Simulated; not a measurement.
**TaNHCl₃: one change and its effect**

System: TaNHCl₃.
Method of the first run: RKS wB97M-V/def2-SVP.

The geometry comes from this level: PBE0-D4/def2-TZVP. Text and figures count atoms from 1; the logs count them from 0 in places.

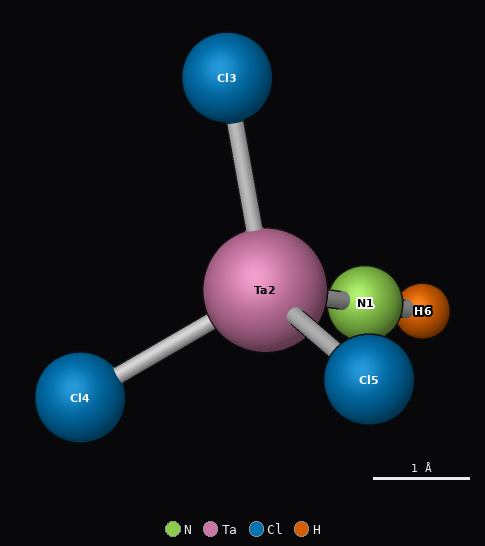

**Figure 1.** The structure (ball-and-stick view, seen at a tilt; atoms are numbered from 1 in the order of the input). Sticks mark near contacts. Bond lengths as drawn: Cl–Ta 2.29 Å, H–N 1.01 Å and N–Ta 1.75 Å.

**The input, the first run**
```yaml
crystal:
  periodic: [false, false, false]
  atoms:
    - {symbol: N, position_ang: [-0.515380, 0.562098, 1.089146]}
    - {symbol: Ta, position_ang: [0.163564, -0.182362, -0.336276]}
    - {symbol: Cl, position_ang: [1.816857, -1.612139, 0.347279]}
    - {symbol: Cl, position_ang: [-1.521487, -1.311152, -1.399928]}
    - {symbol: Cl, position_ang: [1.005594, 1.487694, -1.657912]}
    - {symbol: H, position_ang: [-0.907148, 0.991761, 1.911491]}
basis:
  gaussian: {orbitals: def2-SVP}
hamiltonian: {xc: {name: wB97M-V}}
output: {orbitals: {seedname: orbitals}}
```

Hardware: 4 CPU threads, shared host.

**Output (the first run)**
```
Functional definition: wB97M-V
  parameter omega = 0.3/bohr
  parameter cx = 0.15
  parameter cx01 = 1.007
  parameter cx10 = 0.259
  parameter css00 = 0.443
  parameter css04 = -1.437
  parameter css10 = -4.535
  parameter css20 = -3.390
  parameter css43 = 4.278
  parameter cos00 = 1.000
  parameter cos10 = 1.358
  parameter cos20 = 2.924
  parameter cos21 = -8.812
  parameter cos60 = -1.390
  parameter cos61 = 9.142
  parameter b = 6.0
  parameter c = 0.01
  gx(w, u) = 1 - cx + cx01*u + cx10*w
  gss(w, u) = css00 + css04*u^4 + css10*w + css20*w^2 + css43*w^4*u^3
  gos(w, u) = cos00 + cos10*w + (cos20 + cos21*u)*w^2 + (cos60 + cos61*u)*w^6
  exchange = spin_sum(e_x_unif_sr(omega)*gx(b97_w, b97_u_x)) + cx*exact_x_sr(omega) + exact_x_lr(omega)
  correlation = spin_sum(e_c_pw_mod_same_spin*gss(b97_w, b97_u_same))
      + integral(e_c_pw_mod_opposite_spin*gos(b97_w_opposite, b97_u_opposite)) + vv10(b, c)
986 factors; integrals over basis functions are off by at most 6.9e-4 eV
223 factors; integrals over basis functions are off by at most 1.6e-5 eV
mean field evaluation 1: about -40605.3761 eV, gradient 6.5e1 eV
mean field evaluation 2: about -40570.6619 eV, gradient 1.4e2 eV
mean field evaluation 4: about -40614.7294 eV, gradient 2.5e0 eV
mean field evaluation 8: about -40614.8416 eV, gradient 1.5e-1 eV
mean field evaluation 16: about -40614.8416 eV, gradient 9.4e-5 eV
mean field -40614.84161596 eV, -1492.5678996582 hartree, gradient 5.6e-5 eV, S^2 0.000000; 0 other end points of the search recorded, 0 dependent functions left out
reference -40614.84168524 eV, -1492.5679022041 hartree; 36, 36 occupied and 69, 69 virtual orbitals, 986 factors
Total energy: -40614.84168524 eV, -1492.5679022041 hartree
```

For the second run the input was changed thus:
```diff
-  gaussian: {orbitals: def2-SVP}
+  gaussian: {orbitals: "def2-QZVPP.json"}
```

What does this change do to the results?

The total energy of the second run is 373.7 kcal/mol lower, which measures the change of settings and not a stability. The LUMO goes from −0.12 to −0.29 eV. The basis functions go from 105 to 378.

**Output (the second run)**
```
Functional definition: wB97M-V
  parameter omega = 0.3/bohr
  parameter cx = 0.15
  parameter cx01 = 1.007
  parameter cx10 = 0.259
  parameter css00 = 0.443
  parameter css04 = -1.437
  parameter css10 = -4.535
  parameter css20 = -3.390
  parameter css43 = 4.278
  parameter cos00 = 1.000
  parameter cos10 = 1.358
  parameter cos20 = 2.924
  parameter cos21 = -8.812
  parameter cos60 = -1.390
  parameter cos61 = 9.142
  parameter b = 6.0
  parameter c = 0.01
  gx(w, u) = 1 - cx + cx01*u + cx10*w
  gss(w, u) = css00 + css04*u^4 + css10*w + css20*w^2 + css43*w^4*u^3
  gos(w, u) = cos00 + cos10*w + (cos20 + cos21*u)*w^2 + (cos60 + cos61*u)*w^6
  exchange = spin_sum(e_x_unif_sr(omega)*gx(b97_w, b97_u_x)) + cx*exact_x_sr(omega) + exact_x_lr(omega)
  correlation = spin_sum(e_c_pw_mod_same_spin*gss(b97_w, b97_u_same))
      + integral(e_c_pw_mod_opposite_spin*gos(b97_w_opposite, b97_u_opposite)) + vv10(b, c)
1700 factors; their error is unknown
281 factors; integrals over basis functions are off by at most 4.1e-5 eV
mean field evaluation 1: about -40620.4157 eV, gradient 7.3e1 eV
mean field evaluation 2: about -40581.0894 eV, gradient 1.6e2 eV
mean field evaluation 4: about -40630.9686 eV, gradient 4.6e0 eV
mean field evaluation 8: about -40631.0210 eV, gradient 1.6e-1 eV
mean field evaluation 16: about -40631.0481 eV, gradient 2.7e-4 eV
mean field -40631.04811508 eV, -1493.1634775157 hartree, gradient 7.5e-5 eV, S^2 0.000000; 0 other end points of the search recorded, 0 dependent functions left out
reference -40631.04816881 eV, -1493.1634794901 hartree; 36, 36 occupied and 342, 342 virtual orbitals, 1700 factors
Total energy: -40631.04816881 eV, -1493.1634794901 hartree
```

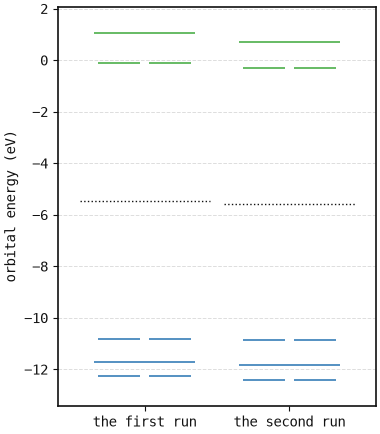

**Figure 2.** The five highest filled and three lowest empty orbital energies of the two runs; the dotted lines part filled from empty levels. The HOMO–LUMO gap is 10.71 eV in the first run and 10.56 eV in the second run.

**The two runs side by side**

| quantity | the first run | the second run |
| --- | --- | --- |
| outcome | converged | converged |
| total energy (hartree) | −1492.567902 | −1493.163479 |
| HOMO (eV) | −10.83 | −10.85 |
| LUMO (eV) | −0.12 | −0.29 |
| basis functions | 105 | 378 |
| wall time (shared host) | 3.1 s | 10 s |
